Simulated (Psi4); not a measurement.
# One shape, several levels: C2H3I (vinyl iodide)

We compute a comparison of 4 runs (B2PLYP/def2-SVP, wB97M-V/def2-SVP, wB97X-V/def2-SVP, MP3/def2-SVP) of C2H3I (vinyl iodide). 

The calculation is run with Psi4 1.11.

2 further runs of the same task are left out: 1 that didn't finish, 1 set aside as unsound or not needed.

## Step 1: The system as given

C2H3I: 6 atoms, total charge 0, spin state singlet. As SMILES, `C=CI`. The C2–I3 distance was set to 3.741 Å, away from the relaxed value. At this shape a bond of the SMILES string is far longer than usual.

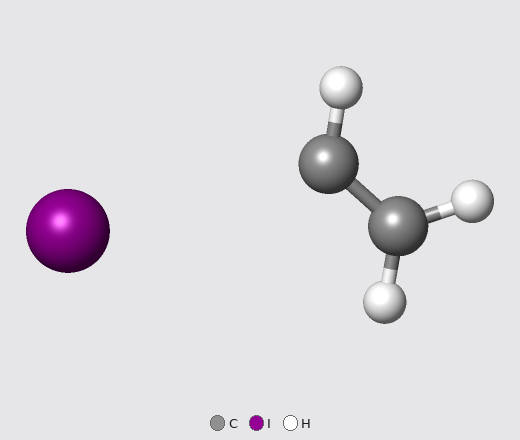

The structure, seen from a chosen angle (carbon grey, iodine purple, hydrogen white).

## Step 2: The energy at B2PLYP/def2-SVP (core potential, density fitting for correlation) (run 1)

Contents of calc.in:

```
memory 1600 mb

molecule system {
  0 1
  C     -1.800322     1.231162    -0.620801
  C     -0.804482     1.313812     0.241079
  I      1.844550    -1.301740     0.608640
  H     -1.926132     0.391272    -1.292871
  H     -2.532942     2.030642    -0.670701
  H     -0.667432     2.147202     0.917839
  symmetry c1
  no_reorient
  no_com
}

set {
  basis def2-SVP
  puream true
  e_convergence 1e-09
  d_convergence 1e-08
  scf_type pk
  dft_radial_points 99
  dft_spherical_points 590
  num_frozen_docc 6
}

result, w = energy("b2plyp", return_wfn=True)
```

On the command line:

```bash
$ psi4 calc.in calc.out -n 1
```

calc.out:

```text
[...]
    !!!  WARNING: ECP capability is in beta. Please check occupations closely.  !!!
[...]
  Running in c1 symmetry.
[...]
  Nuclear repulsion =   75.221646550323896
[...]
  Multiplicity = 1
[...]
  Nalpha       = 20
  Nbeta        = 20
[...]
    Number of basis functions: 69
[...]
   @RKS iter   1:  -374.66368318948054   -3.54776e+00   9.11774e-03 ADIIS/DIIS
[...]
   @RKS iter  15:  -374.98147419333310   -7.16227e-12   8.53507e-09 DIIS
[...]
    Orbital Energies [Eh]
    ---------------------
    Doubly Occupied:
       1A    -10.744752     2A    -10.691556     3A     -7.188613
       4A     -5.145377     5A     -5.130504     6A     -5.130447
       7A     -2.045892     8A     -2.041509     9A     -2.041453
      10A     -2.028058    11A     -2.028058    12A     -0.925571
      13A     -0.724831    14A     -0.697709    15A     -0.582704
      16A     -0.535009    17A     -0.384557    18A     -0.284379
      19A     -0.283592    20A     -0.283179
[...]
  @RKS Final Energy:  -374.98147419333310
   => Energetics <=
    Nuclear Repulsion Energy =             75.2216465503238965
    One-Electron Energy =                -770.9989671229346868
    Two-Electron Energy =                 337.1016896562190936
    DFT Exchange-Correlation Energy =     -16.3058432769414559
    Empirical Dispersion Energy =           0.0000000000000000
    VV10 Nonlocal Energy =                  0.0000000000000000
    Total Energy =                       -374.9814741933330993
[...]
 Multipole Moments:
 ------------------------------------------------------------------------------------
     Multipole            Electronic (a.u.)      Nuclear  (a.u.)        Total (a.u.)
 ------------------------------------------------------------------------------------
 L = 1.  Multiply by 2.5417464519 to convert [e a0] to [Debye]
 Dipole X            :        -49.5184641           47.9204688           -1.5979953
 Dipole Y            :         25.3620295          -24.0081011            1.3539283
 Dipole Z            :        -22.8461998           22.4725003           -0.3736995
 Magnitude           :                                                    2.1275249
[...]
```

It took 14 s on 1 thread of Intel Xeon Platinum 8259CL at 2.50GHz (Skylake/Cascade Lake), shared host; peak memory 0.77 GiB.

## Step 3: A single-point energy at wB97M-V/def2-SVP (core potential) (run 2)

Contents of c2h3i.json:

```json
{
  "schema_name": "qcschema_input",
  "schema_version": 1,
  "molecule": {
    "schema_name": "qcschema_molecule",
    "schema_version": 2,
    "symbols": ["C", "C", "I", "H", "H", "H"],
    "geometry": [-3.40211552, 2.326559, -1.17314387, -1.52025065, 2.48274486, 0.45557328, 3.48569432, -2.45993209, 1.15016291, -3.63986196, 0.73939692, -2.4431721, -4.78656667, 3.83735724, -1.2674412, -1.26126369, 4.05762371, 1.73446434],
    "molecular_charge": 0,
    "molecular_multiplicity": 1,
    "fix_symmetry": "c1",
    "fix_com": true,
    "fix_orientation": true
  },
  "driver": "energy",
  "model": {
    "method": "wb97m-v",
    "basis": "def2-SVP"
  },
  "keywords": {
    "reference": "rks",
    "puream": true,
    "e_convergence": 1e-09,
    "d_convergence": 1e-08,
    "scf_type": "pk",
    "dft_radial_points": 99,
    "dft_spherical_points": 590
  }
}
```

On the command line:

```bash
$ psi4 --qcschema c2h3i.json -n 1 --memory 1600MB
```

stdout:

```text
[...]
    !!!  WARNING: ECP capability is in beta. Please check occupations closely.  !!!
[...]
  Running in c1 symmetry.
[...]
  Nuclear repulsion =   75.221646559987448
[...]
  Multiplicity = 1
[...]
  Nalpha       = 20
  Nbeta        = 20
[...]
    Number of basis functions: 69
[...]
   @RKS iter   1:  -375.09866924389570   -3.69607e+00   9.06850e-03 DIIS/ADIIS
[...]
   @RKS iter  15:  -375.41231649775892   -1.36424e-12   4.52053e-09 DIIS
[...]
    Orbital Energies [Eh]
    ---------------------
    Doubly Occupied:
       1A    -10.473578     2A    -10.419738     3A     -6.986987
       4A     -5.000073     5A     -4.983645     6A     -4.983583
       7A     -2.017135     8A     -2.012768     9A     -2.012710
      10A     -1.999308    11A     -1.999308    12A     -0.931030
      13A     -0.760001    14A     -0.719800    15A     -0.612045
      16A     -0.564842    17A     -0.433313    18A     -0.329673
      19A     -0.329245    20A     -0.326647
[...]
  @RKS Final Energy:  -375.41231649775892
   => Energetics <=
    Nuclear Repulsion Energy =             75.2216465599874482
    One-Electron Energy =                -771.0780242791162209
    Two-Electron Energy =                 344.1573597132049258
    DFT Exchange-Correlation Energy =     -23.8706711856855236
    Empirical Dispersion Energy =           0.0000000000000000
    VV10 Nonlocal Energy =                  0.1573726938504316
    Total Energy =                       -375.4123164977589227
[...]
 Multipole Moments:
 ------------------------------------------------------------------------------------
     Multipole            Electronic (a.u.)      Nuclear  (a.u.)        Total (a.u.)
 ------------------------------------------------------------------------------------
 L = 1.  Multiply by 2.5417464519 to convert [e a0] to [Debye]
 Dipole X            :        -49.4826024           47.9204687           -1.5621337
 Dipole Y            :         25.3308679          -24.0081012            1.3227667
 Dipole Z            :        -22.8383417           22.4725002           -0.3658414
 Magnitude           :                                                    2.0793781
[...]
```

The result, in JSON:

```text
{
 "driver": "energy",
 "model": {
  "method": "wb97m-v",
  "basis": "def2-SVP"
 },
 "success": true,
 "return_result": -375.4123164977589,
 "properties": {
  "calcinfo_nbasis": 69,
  "calcinfo_nmo": 69,
  "calcinfo_nalpha": 20,
  "calcinfo_nbeta": 20,
  "calcinfo_natom": 6,
  "nuclear_repulsion_energy": 75.22164655998745,
  "return_energy": -375.4123164977589,
  "scf_one_electron_energy": -771.0780242791162,
  "scf_two_electron_energy": 344.1573597132049,
  "scf_vv10_energy": 0.1573726938504316,
  "scf_xc_energy": -23.870671185685524,
  "scf_dipole_moment": [-1.56213373001642, 1.3227666766438908, -0.36584142393845553],
  "scf_total_energy": -375.4123164977589,
  "scf_iterations": 15
 }
}
```

Wall time 2.5 min (1 thread of Intel Xeon Platinum 8259CL at 2.50GHz (Skylake/Cascade Lake), shared host); peak memory 0.92 GiB.

Run 3 isn't shown in full; the table further down has it.

## Step 4: The energy at MP3/def2-SVP (core potential) (run 4)

Contents of input.in:

```
memory 1600 mb

molecule system {
  0 1
  C
  C 1 1.319608
  I 2 3.7408 1 123.69584
  H 1 1.083015 2 122.78865 3 -0.001
  H 1 1.085537 4 117.66011 2 -179.99806
  H 2 1.082278 1 123.51821 4 -179.99962
  symmetry c1
  no_reorient
  no_com
}

set {
  puream          true
  e_convergence   1e-09
  d_convergence   1e-08
  scf_type        pk
  num_frozen_docc 6
  mp_type         conv
}

energy_value, wavefunction = energy('mp3/def2-SVP', return_wfn=True)
```

On the command line:

```bash
$ psi4 -i input.in -o input.out -n 1
```

input.out:

```text
[...]
    !!!  WARNING: ECP capability is in beta. Please check occupations closely.  !!!
[...]
  Running in c1 symmetry.
[...]
  Nuclear repulsion =   75.221646158272137
[...]
  Multiplicity = 1
[...]
  Nalpha       = 20
  Nbeta        = 20
[...]
    Number of basis functions: 69
[...]
   @RHF iter   1:  -373.68133732065166   -4.18347e+00   7.40241e-03 ADIIS/DIIS
[...]
   @RHF iter  17:  -373.88371538705508   -4.03588e-12   4.32421e-09 DIIS
[...]
    Orbital Energies [Eh]
    ---------------------
    Doubly Occupied:
       1A    -11.392591     2A    -11.324455     3A     -7.693815
       4A     -5.549503     5A     -5.537934     6A     -5.537876
       7A     -2.243419     8A     -2.239442     9A     -2.239381
      10A     -2.227300    11A     -2.227300    12A     -1.104309
      13A     -0.835412    14A     -0.815417    15A     -0.703008
      16A     -0.648469    17A     -0.469650    18A     -0.330768
      19A     -0.330315    20A     -0.310193
[...]
  @RHF Final Energy:  -373.88371538705508
   => Energetics <=
    Nuclear Repulsion Energy =             75.2216461582721365
    One-Electron Energy =                -770.6896110209523840
    Two-Electron Energy =                 321.5842494756251426
    Total Energy =                       -373.8837153870550765
[...]
 Multipole Moments:
 ------------------------------------------------------------------------------------
     Multipole            Electronic (a.u.)      Nuclear  (a.u.)        Total (a.u.)
 ------------------------------------------------------------------------------------
 L = 1.  Multiply by 2.5417464519 to convert [e a0] to [Debye]
 Dipole X            :          0.0000595           -0.0000765           -0.0000171
 Dipole Y            :        -45.9933871           48.2257449            2.2323578
 Dipole Z            :         41.0243433          -42.8852397           -1.8608964
 Magnitude           :                                                    2.9062616
[...]
	SCS-MP2 Total Energy (a.u.)        :  -374.29378396040761
	SOS-MP2 Total Energy (a.u.)        :  -374.29258698960109
[...]
	SOS-PI-MP2 Total Energy (a.u.)     :  -374.32403865133540
[...]
	MP2 Total Energy (a.u.)            :  -374.29617790202064
[...]
	SCS-MP3 Total Energy (a.u.)        :  -374.30027106681473
[...]
	MP3 Total Energy (a.u.)            :  -374.32212632764913
[...]
```

It took 5.4 s on 1 thread of Intel Xeon Platinum 8259CL at 2.50GHz (Skylake/Cascade Lake), shared host; peak memory 0.35 GiB.

## Step 5: All runs side by side

```csv
run,level,fitting correlation,frozen core orbitals,energy (Eh),HOMO energy (eV),LUMO energy (eV),HOMO–LUMO gap (eV),wall time
1,"B2PLYP/def2-SVP (core potential, density fitting for correlation)",density fitting,6,-375.129546,-7.71,-4.21,3.50,14 s
2,wB97M-V/def2-SVP (core potential),–,0,-375.412316,-8.89,-3.55,5.34,2.5 min
3,wB97X-V/def2-SVP (core potential),–,0,-375.433481,-8.99,-3.56,5.43,2.3 min
4,MP3/def2-SVP (core potential),none,6,-374.322126,-8.44,-2.42,6.02,5.4 s
```

## Step 6: What came out

| quantity | value |
| --- | --- |
| run 4: total energy | -374.32213 Eh |
| run 4: HOMO energy (Hartree–Fock orbitals) | -8.44 eV |
| run 4: LUMO energy (Hartree–Fock orbitals) | -2.42 eV |
| run 4: HOMO–LUMO gap (Hartree–Fock orbitals) | 6.02 eV |
| run 4: correlation energy (6 core orbitals frozen) | -438.4 mEh |

Over runs 1, 2, 3 the HOMO–LUMO gap runs from 3.50 eV (B2PLYP/def2-SVP) to 5.43 eV (wB97X-V/def2-SVP). A double hybrid's value is that of its SCF part. Totals of different functionals can't be ranked against each other. In runs 1, 2, 3, 4 a closed-shell determinant meets a far-stretched bond, which it describes badly. All runs together took 5.1 min, the longest 2.5 min.
